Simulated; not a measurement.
# Residual resistivity of an alloy: Ta(100) with 4 layers of random Ta-Zn, 2x2

How strongly does chemical disorder scatter in Ta(100) with 4 layers of random Ta-Zn, 2x2?

Program: an electronic-structure code. Level of theory: plane-wave DFT, PBE, PAW files; ballistic transport by layer matching (Landauer), zero bias; PAW set soft_1. Results are calculated unless marked as measured.

**1. Starting point**

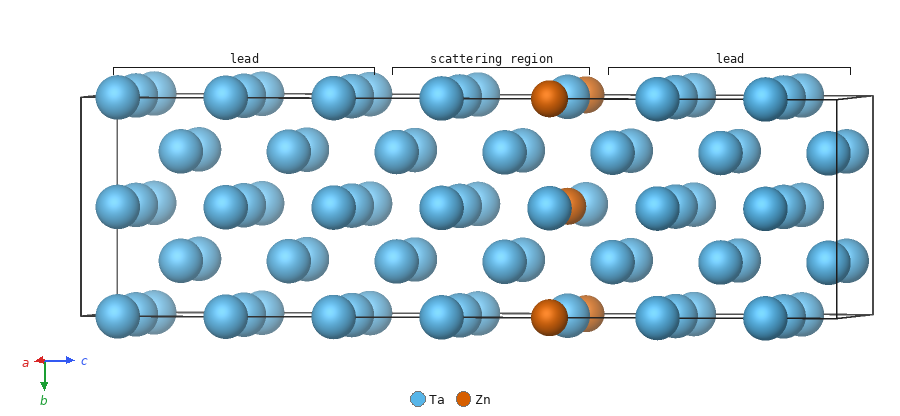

The cell as given, from the side, with the c axis across the page (tantalum blue, zinc orange). Some periodic images of atoms are drawn too.

The cell holds 56 atoms: 54 Ta and 2 Zn. Its edges and angles: a = 6.605 Å, b = 6.605 Å, c = 23.118 Å, α = 90.0°, β = 90.0°, γ = 90.0°. It derives from Ta. Regions: lead, 40 atoms (40 Ta); scattering region, 16 atoms (14 Ta and 2 Zn). The structure is stacked along c, and the current runs across the ab planes.

**2. With 4 alloy layers**

In 4 layers a share of 0.125 of the sites is given to Zn at random. The layers about the cell's end stay perfect and serve as the lead. Energies from -0.05 to 0.05 eV in steps of 0.05 eV are too few for the program's thermal sum, so it prints no conductance; for a metal the transmission near the Fermi level serves, at a fraction of the cost.

input.yaml reads:

```yaml
crystal:
  lattice:
    - [6.60512, 0.0, 0.0]
    - [0.0, 6.60512, 0.0]
    - [0.0, 0.0, 23.11792]
  atoms:
    - { symbol: Ta, position: [0.0, 0.0, 0.0357142857] }
    - { symbol: Ta, position: [0.0, 0.5, 0.0357142857] }
    - { symbol: Ta, position: [0.5, 0.0, 0.0357142857] }
    - { symbol: Ta, position: [0.5, 0.5, 0.0357142857] }
    - { symbol: Ta, position: [0.25, 0.25, 0.1071428571] }
    - { symbol: Ta, position: [0.25, 0.75, 0.1071428571] }
    - { symbol: Ta, position: [0.75, 0.25, 0.1071428571] }
    - { symbol: Ta, position: [0.75, 0.75, 0.1071428571] }
    - { symbol: Ta, position: [0.0, 0.0, 0.1785714286] }
    - { symbol: Ta, position: [0.0, 0.5, 0.1785714286] }
    - { symbol: Ta, position: [0.5, 0.0, 0.1785714286] }
    - { symbol: Ta, position: [0.5, 0.5, 0.1785714286] }
    - { symbol: Ta, position: [0.25, 0.25, 0.25] }
    - { symbol: Ta, position: [0.25, 0.75, 0.25] }
    - { symbol: Ta, position: [0.75, 0.25, 0.25] }
    - { symbol: Ta, position: [0.75, 0.75, 0.25] }
    - { symbol: Ta, position: [0.0, 0.0, 0.3214285714] }
    - { symbol: Ta, position: [0.0, 0.5, 0.3214285714] }
    - { symbol: Ta, position: [0.5, 0.0, 0.3214285714] }
    - { symbol: Ta, position: [0.5, 0.5, 0.3214285714] }
    - { symbol: Ta, position: [0.25, 0.25, 0.3928571429] }
    - { symbol: Ta, position: [0.25, 0.75, 0.3928571429] }
    - { symbol: Ta, position: [0.75, 0.25, 0.3928571429] }
    - { symbol: Ta, position: [0.75, 0.75, 0.3928571429] }
    - { symbol: Ta, position: [0.0, 0.0, 0.4642857143] }
    - { symbol: Ta, position: [0.0, 0.5, 0.4642857143] }
    - { symbol: Ta, position: [0.5, 0.0, 0.4642857143] }
    - { symbol: Ta, position: [0.5, 0.5, 0.4642857143] }
    - { symbol: Ta, position: [0.25, 0.25, 0.5357142857] }
    - { symbol: Ta, position: [0.25, 0.75, 0.5357142857] }
    - { symbol: Ta, position: [0.75, 0.25, 0.5357142857] }
    - { symbol: Ta, position: [0.75, 0.75, 0.5357142857] }
    - { symbol: Zn, position: [0.0, 0.0, 0.6071428571] }
    - { symbol: Ta, position: [0.0, 0.5, 0.6071428571] }
    - { symbol: Ta, position: [0.5, 0.0, 0.6071428571] }
    - { symbol: Zn, position: [0.5, 0.5, 0.6071428571] }
    - { symbol: Ta, position: [0.25, 0.25, 0.6785714286] }
    - { symbol: Ta, position: [0.25, 0.75, 0.6785714286] }
    - { symbol: Ta, position: [0.75, 0.25, 0.6785714286] }
    - { symbol: Ta, position: [0.75, 0.75, 0.6785714286] }
    - { symbol: Ta, position: [0.0, 0.0, 0.75] }
    - { symbol: Ta, position: [0.0, 0.5, 0.75] }
    - { symbol: Ta, position: [0.5, 0.0, 0.75] }
    - { symbol: Ta, position: [0.5, 0.5, 0.75] }
    - { symbol: Ta, position: [0.25, 0.25, 0.8214285714] }
    - { symbol: Ta, position: [0.25, 0.75, 0.8214285714] }
    - { symbol: Ta, position: [0.75, 0.25, 0.8214285714] }
    - { symbol: Ta, position: [0.75, 0.75, 0.8214285714] }
    - { symbol: Ta, position: [0.0, 0.0, 0.8928571429] }
    - { symbol: Ta, position: [0.0, 0.5, 0.8928571429] }
    - { symbol: Ta, position: [0.5, 0.0, 0.8928571429] }
    - { symbol: Ta, position: [0.5, 0.5, 0.8928571429] }
    - { symbol: Ta, position: [0.25, 0.25, 0.9642857143] }
    - { symbol: Ta, position: [0.25, 0.75, 0.9642857143] }
    - { symbol: Ta, position: [0.75, 0.25, 0.9642857143] }
    - { symbol: Ta, position: [0.75, 0.75, 0.9642857143] }
kpoints:
  mp_grid: { grid: [4, 4, 1] }
hamiltonian:
  xc: pbe
  pseudopotentials: { kind: paw, paw: { folder: soft_1 } }
scf:
  occupations: { method: fermi_dirac, width: 0.1 }
output:
  transmission: { leads: [[0, 4]], kmesh: [8, 8], e_range: [-0.05, 0.05], de: 0.05 }
  write_potential: true
  write_density: true
  volumetric_format: npy
```

Command:

```
dft run input.yaml --threads 4 --pin off --max-ram 15360MiB --backend cpu --events-out ev --progress --plain --runs-dir out
```

Numbers of over 12 decimals in the logs are rounded to 6 here.

The program printed:

```text
Engine: dft, x86_64-unknown-linux-gnu
Pseudopotentials: kind: paw
Pseudopotential: Ta, paw, valence charge 13, recommended cutoff 420 eV (normal), soft_1/Ta.paw
Pseudopotential: Zn, paw, valence charge 12, recommended cutoff 420 eV (normal), soft_1/Zn.paw
Functional definition: PBE
  parameter kappa = 0.804
  parameter beta = 0.066725
  exchange = pbe_x(kappa = kappa, mu = beta*pi^2/3)
  correlation = pbe_c(beta = beta)
Crystal: 56 atoms, lattice volume = 1008.580 Å³
Basis set: ecut = 420 eV, 19677 PW (Γ)
Bands: 436, of which v1, the nominal top of the filled ones, is band 363 counted from 1 (362 counted from 0)
Symmetry: 32 space group operations
Space group: P4/mmm (ITA 123), of the structure as read, at distance tolerance 1.0e-4 Å
k-points: 6 of 16
Non-local potential: Ta, projectors of the file, l = 0: 3, l = 1: 2, l = 2: 2, l = 3: 1
Non-local potential: Zn, projectors of the file, l = 0: 2, l = 1: 2, l = 2: 3, l = 3: 1
PAW form: soft (Blöchl's): semilocal exchange-correlation on the pseudo side does not see the compensation charge
PAW one-centre angular grid: Ta, 590 points (default); XC on 64 Gauss nodes
PAW one-centre angular grid: Zn, 590 points (default); XC on 64 Gauss nodes
Initial density: superposition of atomic densities (chi_scale 0.1, normalization cell, long waves kept (reshape's long-wave potential 0.51 eV rms))
Initial wavefunctions: pseudopotential atomic-orbital guess
Functional: x = pbe(κ = 0.804, μ = 0.219515), c = pbe(β = 0.066725)
SCF iter   1: F=—  HF=-543060.932809 eV  |F-HF|=—  |Δ(HF+E_count)|=         —  Δρ=8.87e-2  dr2=2.26e3  ethr=3.10e-3  ⟨swp⟩=7.7  Hψ=11650  notcnv=0  defer=8
preconditioner: auto → Kerker (q_TF=auto, 2.583 Å⁻¹)  [metal: Δε(μ)=0.037 eV  Ē_g=4.378 eV  σ=0.100 eV  W_gap=0.09  n_scr=294 (ndim 8)  ℏωp=20.0 eV  f_vac=0.000  D(μ)=49.15/eV (n_scr^D=432)]
SCF iter   2: F=—  HF=-543042.145115 eV  |F-HF|=—  |Δ(HF+E_count)|=    1.88e1  Δρ=4.87e-2  dr2=5.87e2  ethr=3.10e-3  ⟨swp⟩=3.0  Hψ=4135  notcnv=0  defer=70
SCF iter   3: F=—  HF=-543034.032278 eV  |F-HF|=—  |Δ(HF+E_count)|=    8.11e0  Δρ=1.74e-2  dr2=8.32e0  ethr=3.10e-3  ⟨swp⟩=3.8  Hψ=5078  notcnv=0  defer=82
SCF iter   4: F=—  HF=-543033.109863 eV  |F-HF|=—  |Δ(HF+E_count)|=   9.22e-1  Δρ=6.76e-3  dr2=1.28e0  ethr=1.15e-3  ⟨swp⟩=3.0  Hψ=4263  notcnv=0  defer=80
SCF iter   5: F=—  HF=-543033.050789 eV  |F-HF|=—  |Δ(HF+E_count)|=   5.91e-2  Δρ=7.42e-3  dr2=5.96e-1  ethr=1.77e-4  ⟨swp⟩=2.5  Hψ=4603  notcnv=0  defer=80
SCF iter   6: F=—  HF=-543032.860107 eV  |F-HF|=—  |Δ(HF+E_count)|=   1.91e-1  Δρ=1.28e-3  dr2=1.20e-2  ethr=8.22e-5  ⟨swp⟩=2.5  Hψ=3713  notcnv=0  defer=80
SCF iter   7: F=—  HF=-543032.858434 eV  |F-HF|=—  |Δ(HF+E_count)|=   1.67e-3  Δρ=2.81e-4  dr2=8.99e-4  ethr=1.65e-6  ⟨swp⟩=2.0  Hψ=3909  notcnv=0  defer=81
SCF iter   8: F=—  HF=-543032.858350 eV  |F-HF|=—  |Δ(HF+E_count)|=   8.39e-5  Δρ=1.22e-4  dr2=1.32e-4  ethr=1.24e-7  ⟨swp⟩=2.0  Hψ=3316  notcnv=0  defer=81
SCF iter   9: F=—  HF=-543032.858304 eV  |F-HF|=—  |Δ(HF+E_count)|=   4.55e-5  Δρ=3.64e-5  dr2=1.32e-5  ethr=1.82e-8  ⟨swp⟩=2.0  Hψ=3386  notcnv=0  defer=81
SCF iter  10: F=—  HF=-543032.857683 eV  |F-HF|=—  |Δ(HF+E_count)|=   6.22e-4  Δρ=2.42e-6  dr2=7.93e-8  ethr=1.38e-11  ⟨swp⟩=13.7  Hψ=11422  notcnv=0
SCF iter  11: F=-543032.857683 eV  HF=-543032.857683 eV  |F-HF|=5.94e-9  |Δ(HF+E_count)|=   5.59e-9  Δρ=7.15e-7  dr2=7.93e-9  ethr=1.09e-11  ⟨swp⟩=1.0  Hψ=6180  notcnv=0
SCF 1 converged in 11 iterations: F = -543032.857683 eV  dr2 = 7.93e-9
  greatest PAW one-centre occupation: 0.999 electrons in one spin orbital (limit 2), on the Ta atom at site 42 (counted from 0), in its partial waves of l = 0
transmission: 63 of 630 steps passed
transmission: 126 of 630 steps passed
[...]
transmission: 630 of 630 steps passed
SCF converged after 11 iterations
Free energy (F): -543032.857683 eV
Harris-Foulkes:  -543032.857683 eV  (|F-HF|=5.94e-9)
Internal energy: -543030.698999 eV  (E = F + TS)
E sigma→0 (E₀):  -543031.778341 eV
Entropy (-TS):   -2.158684 eV (-38.548 meV/atom)
Fermi energy:    18.204998 eV
--- Per-component energies (eV) ---
  E_band       = -5643.998165
  E_kinetic    = 21539.946919
  E_local      = -33280.803861  (includes V_loc(G=0)·N_el)
  E_nonlocal   = 1035.351731
  E_hartree    = 12087.337659
  E_xc         = -17504.076114
  E_vxc        = -12718.211726  (∫ρ·V_xc dr)
  E_paw        = -452239.532535  (= ΣΔE_a)
  E_vpaw       = -6394.955764  (= ΣTr[D̂ρ^β])
  E_aug_tail   = 0.004759  (compensation charges beyond the density's cutoff)
  E_ewald      = -74668.927557
  E_smearing   = -2.158684  (= −TS)
  E_closure    = 0.000000  (closes the sum)
  Σ components = -543032.857683   (vs F -543032.857683, Δ=0.00e0)
--- Band table (eV; the first three rows and the last of 6) ---
  k-point 0: bands = [... 359 lower, 18.8375, 18.8596, 18.8596, 18.9079, 18.9079, 18.9125, 18.9125, 18.9206, ... 69 higher]
  k-point 1: bands = [... 359 lower, 18.4582, 18.4989, 18.5391, 18.5491, 18.5753, 18.5864, 18.6036, 18.7034, ... 69 higher]
  k-point 2: bands = [... 359 lower, 18.0231, 18.1124, 18.1124, 18.1193, 18.1193, 18.2345, 18.2345, 18.2381, ... 69 higher]
  k-point 5: bands = [... 359 lower, 17.5727, 17.6102, 17.6102, 17.6126, 17.6126, 17.6181, 17.6181, 17.6410, ... 69 higher]
--- Transmission ---
  basis      : 377 plane waves across, 42 finite elements along
  points     : 15, standing for a mesh of 8 x 8
  energies   : 3 from -0.050000 to 0.050000 eV about the Fermi level, 0.050000 eV apart; the leads are filled to 0.000000 eV, and channels, transmission and decay are at 0.000000 eV
  crystal 0  : Ta4, at the sites [0, 4], period 1.6513 Å, over 21.47 Å; its Hamiltonian steps by up to 12.4 meV
    offset         : up to 0.0000 Å between an atom of the period and one for which it stands
    channels       : 1.048438e1 a spin
    conductance    : none, the energies end too early or step too widely for 300 K: set another output.transmission.e_range or a lower de, or, where they end at an eighth of basis.ecutwfc, a higher one
  junction   : crystal 0 to crystal 0, 2.60 to 24.07 Å
    transmission   : 4.956944e0 a spin
    conductance    : none, the energies end too early or step too widely for 300 K: set another output.transmission.e_range or a lower de, or, where they end at an eighth of basis.ecutwfc, a higher one
```

The job ended after 4 min (4 threads of AMD EPYC 9R14 (Zen 4), shared host; peak memory 8.3 GiB).

Reading the cycles: dr2 is the Hartree energy of the density residual (eV), the measure of convergence; HF is the Harris–Foulkes estimate of the energy, which meets the free energy F at convergence.

Numbers from this step:

```
free energy                                    : -543032.8577 eV
energy at zero smearing                        : -543031.7783 eV
Fermi energy                                   : 18.20 eV
cell area                                      : 43.63 Å²
transmission per spin nearest the Fermi level  : 4.957
open channels per spin nearest the Fermi level : 10.48
step of the lead's potential                   : 12.4 meV
```

Per spin. The transmission, zone mean by energy, zero at the Fermi level:

| energy (eV) | transmission, zone mean |
| --- | --- |
| -0.0500 | 5.23 |
| 0.0000 | 4.96 |
| 0.0500 | 4.68 |

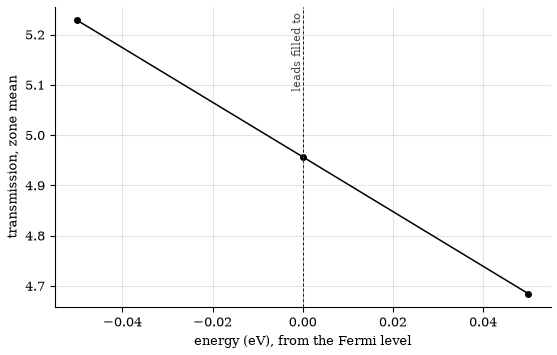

Transmission, zone mean, plotted against energy.

Per spin. The open channels, zone mean, lead by energy, zero at the Fermi level:

| energy (eV) | open channels, zone mean, lead |
| --- | --- |
| -0.0500 | 10.3 |
| 0.0000 | 10.5 |
| 0.0500 | 9.86 |

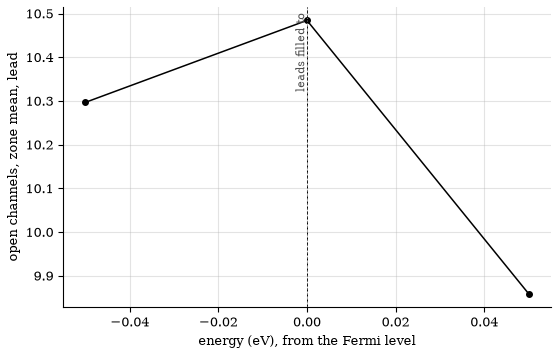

Open channels, zone mean, lead against energy.

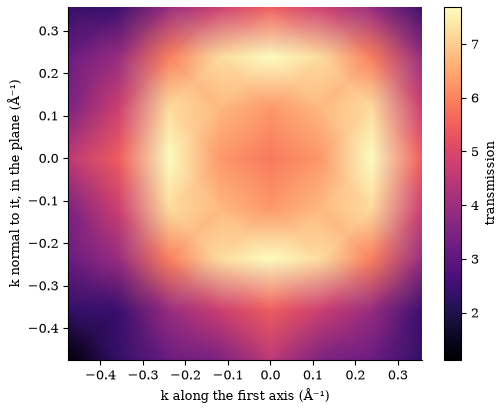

Transmission over k1 and k2. At 0.0000 eV from the Fermi level.

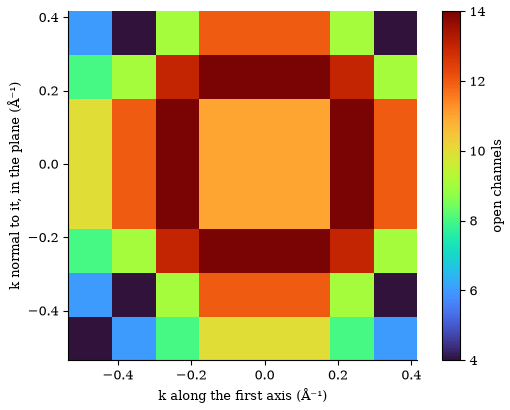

Open channels over k1 and k2. At 0.0000 eV from the Fermi level.

Over the solved energies the transmission per spin lies between 4.68 and 5.23, out of 10.2 channels of the lead on average (up to 10.5).

[end of part 1 of 2]

[Logs are printed without paths, hosts, clocks, repeated set-up lines and the standing remarks that a program may print on its own settings, such as how far it seeks lower states.]

[Hosts, paths, dates, database ids (printed as entryN), source tags and the programs' standing remarks are cut or masked in the printed files.]
